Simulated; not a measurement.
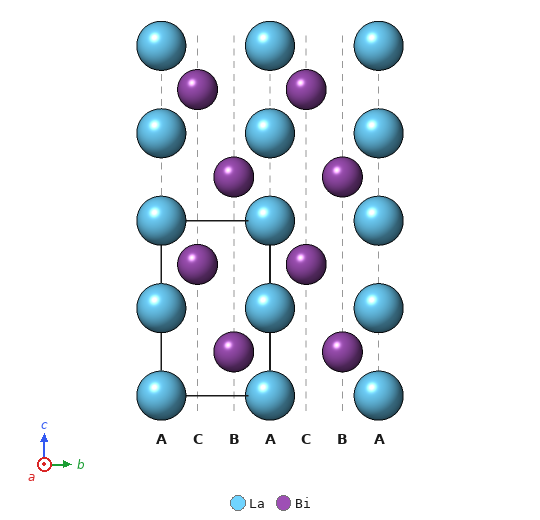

The picture looks along a close-packed row of the hexagonal mesh; c points upwards. The dashed lines mark the three columns A (0, 0), B (1/3, 2/3) and C (2/3, 1/3). The sequence starts with the first layer at or above the cell's origin.

The compound is LaBi (space group P6_3/mmc, No. 194), taken as the input geometry of an electronic-structure calculation (not necessarily at equilibrium); the starting structure was generated, so it need not be a known form of this composition.

List the layers of one repeat.

La(A) – Bi(B) – La(A) – Bi(C) (four layers in 6.78 Å).

Heights of the layers:

```
layer  atoms (column)  height (Å)  to next (Å)
    1           La(A)        0.00         1.70
    2           Bi(B)        1.70         1.70
    3           La(A)        3.39         1.70
    4           Bi(C)        5.09         1.70
```

Run time: the PBEsol cell relaxation behind this (4 atoms in its input) was stopped at its time limit after 2.7 min of wall time on 4 threads (processor not recorded). The program was a development build.
